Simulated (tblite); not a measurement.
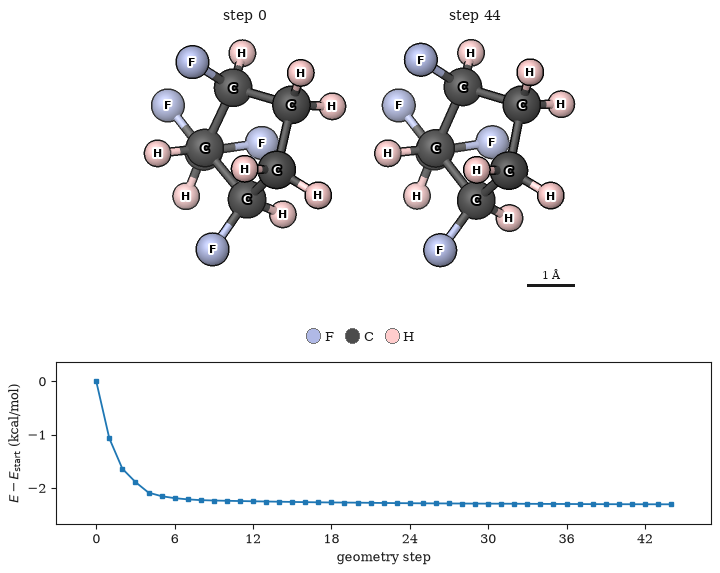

First and last geometry of a relaxation of C6H8F4, with the history of the run. Style: ball-and-stick. Shown from a free direction.

All numbers below come from GFN2-xTB geometry optimisation, gas phase (tblite 0.8.0). 

**What do the curves and the structures tell?**

It converged. The atom that moves furthest after the best rigid fit is an H atom (0.11 Å). Largest moves by element: H 0.11 Å, F 0.07 Å, C 0.05 Å. Near-neighbour distances that change, for instance: C–C 1.515 → 1.541 Å, C–C 1.503 → 1.522 Å, C–F 1.355 → 1.374 Å, C–H 1.102 → 1.090 Å. Among the angles between lasting bonds that change: C–C–F 106.9° → 109.8°, C–C–H 115.4° → 112.7°, C–C–H 113.2° → 111.1°. Over 44 geometry steps the energy falls by 2.30 kcal/mol.

Run time: the GFN2-xTB geometry optimisation behind this (18 atoms in its input) took 0.2 s of wall time on one thread of Intel Xeon 6975P-C, with a peak memory of 0.18 GiB. The host was shared with other jobs.
